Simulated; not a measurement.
# C3H8Cl3NSi: one change and its effect

System: C3H8Cl3NSi.
Method of run A: RKS PBE0-D4/def2-TZVP.

The geometry comes from this level: PBE-D4/def2-SVP. Text and figures count atoms from 1; the logs count them from 0 in places.

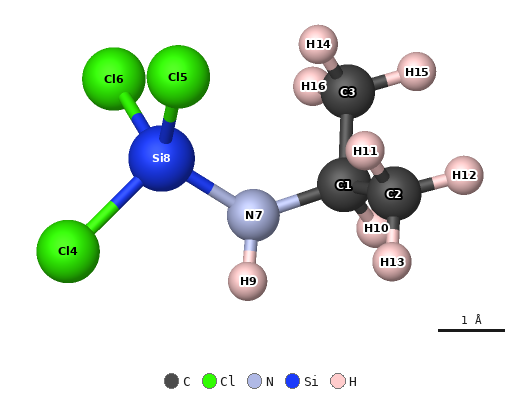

The structure as given in the input (ball-and-stick view, seen at a tilt; atoms are numbered from 1 in the order of the input).

## Input file, run A
```yaml
crystal:
  periodic: [false, false, false]
  atoms:
    - {symbol: C, position_ang: [-0.474085, -0.681924, -0.368019]}
    - {symbol: C, position_ang: [0.780282, -1.395500, -0.892658]}
    - {symbol: C, position_ang: [-0.866210, 0.506602, -1.248852]}
    - {symbol: Cl, position_ang: [0.678276, 0.805415, 3.681475]}
    - {symbol: Cl, position_ang: [2.059372, 1.841489, 0.777727]}
    - {symbol: Cl, position_ang: [-1.008670, 2.775503, 1.549138]}
    - {symbol: N, position_ang: [-0.315270, -0.271951, 1.037616]}
    - {symbol: Si, position_ang: [0.307282, 1.184523, 1.683364]}
    - {symbol: H, position_ang: [-0.266364, -1.055502, 1.695556]}
    - {symbol: H, position_ang: [-1.320679, -1.405625, -0.390164]}
    - {symbol: H, position_ang: [1.646145, -0.702539, -0.896629]}
    - {symbol: H, position_ang: [0.624963, -1.769712, -1.925341]}
    - {symbol: H, position_ang: [1.041753, -2.263487, -0.253375]}
    - {symbol: H, position_ang: [-0.054490, 1.263170, -1.288547]}
    - {symbol: H, position_ang: [-1.049698, 0.167522, -2.287052]}
    - {symbol: H, position_ang: [-1.782616, 1.002026, -0.874249]}
basis:
  gaussian: {orbitals: def2-TZVP, initial_orbitals: start.molden}
hamiltonian: {xc: pbe0, dispersion: d4}
scf: {omitted_lower_state_checks: [starts]}
output: {orbitals: {seedname: orbitals}}
```

Command:
```bash
dft run in.yaml --threads 4 --pin off --events-out ev --progress --plain --max-ram 4787MiB
```

Hardware: 4 threads of Arm Neoverse V2, 23 GiB of memory available, shared host.

## Output (run A)
```
Functional definition: PBE0
  parameter a = 0.25
  parameter kappa = 0.804
  parameter beta = 0.06672455060314922
  exchange = (1 - a)*pbe_x(kappa = kappa, mu = beta*pi^2/3) + a*exact_x
  correlation = pbe_c(beta = beta)
these checks for a lower state are left out or cut short: starts
2119 factors; their error is unknown
mean field evaluation 1: about -49948.9980 eV, gradient 2.7e2 eV
mean field evaluation 2: about -50013.8368 eV, gradient 1.0e2 eV
mean field evaluation 4: about -50138.5819 eV, gradient 4.8e1 eV
mean field evaluation 8: about -50164.4843 eV, gradient 5.6e-1 eV
mean field -50164.48483064 eV, -1843.5108148171 hartree, gradient 1.0e-5 eV, S^2 0.000000; 0 other end points of the search recorded, 0 dependent functions left out
reference -50164.48486893 eV, -1843.5108162242 hartree; 49, 49 occupied and 271, 271 virtual orbitals, 2119 factors
Total energy: -50164.98176544 eV, -1843.5290768341 hartree
Checks for a lower state left out: starts
```

For run B the input was changed thus:
```diff
-  gaussian: {orbitals: def2-TZVP, initial_orbitals: start.molden}
+  gaussian: {orbitals: def2-SVP, initial_orbitals: start.molden}
```

Predict how the results change.

The total energy of run B is 482.2 kcal/mol higher, which measures the change of settings and not a stability. The HOMO goes from −7.56 to −7.47 eV. The LUMO goes from −0.08 to 0.32 eV. The basis functions go from 320 to 168. On the same kind of shared host run B took about 0.28 times as long.

## Output (run B)
```
Functional definition: PBE0
  parameter a = 0.25
  parameter kappa = 0.804
  parameter beta = 0.06672455060314922
  exchange = (1 - a)*pbe_x(kappa = kappa, mu = beta*pi^2/3) + a*exact_x
  correlation = pbe_c(beta = beta)
these checks for a lower state are left out or cut short: starts
1647 factors; integrals over basis functions are off by at most 1.0e-3 eV
mean field evaluation 1: about -50143.1236 eV, gradient 8.1e0 eV
mean field evaluation 2: about -50143.3017 eV, gradient 1.2e-1 eV
mean field evaluation 4: about -50143.5737 eV, gradient 1.8e-3 eV
mean field -50143.57374523 eV, -1842.7423466023 hartree, gradient 4.1e-5 eV, S^2 0.000000; 0 other end points of the search recorded, 0 dependent functions left out
reference -50143.57377445 eV, -1842.7423476761 hartree; 49, 49 occupied and 119, 119 virtual orbitals, 1647 factors
Total energy: -50144.07067096 eV, -1842.7606082859 hartree
Checks for a lower state left out: starts
```

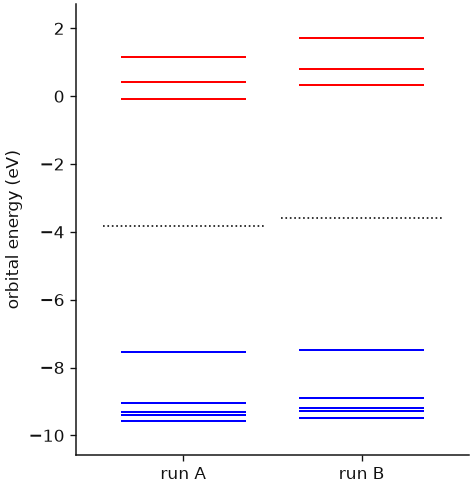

The five highest filled and three lowest empty orbital energies of the two runs; the dotted lines part filled from empty levels. The HOMO–LUMO gap is 7.48 eV in run A and 7.79 eV in run B.

## The two runs side by side

| quantity | run A | run B |
| --- | --- | --- |
| outcome | converged | converged |
| total energy (hartree) | −1843.529077 | −1842.760608 |
| HOMO (eV) | −7.56 | −7.47 |
| LUMO (eV) | −0.08 | 0.32 |
| basis functions | 320 | 168 |
| wall time (shared host) | 13 s | 3.5 s |
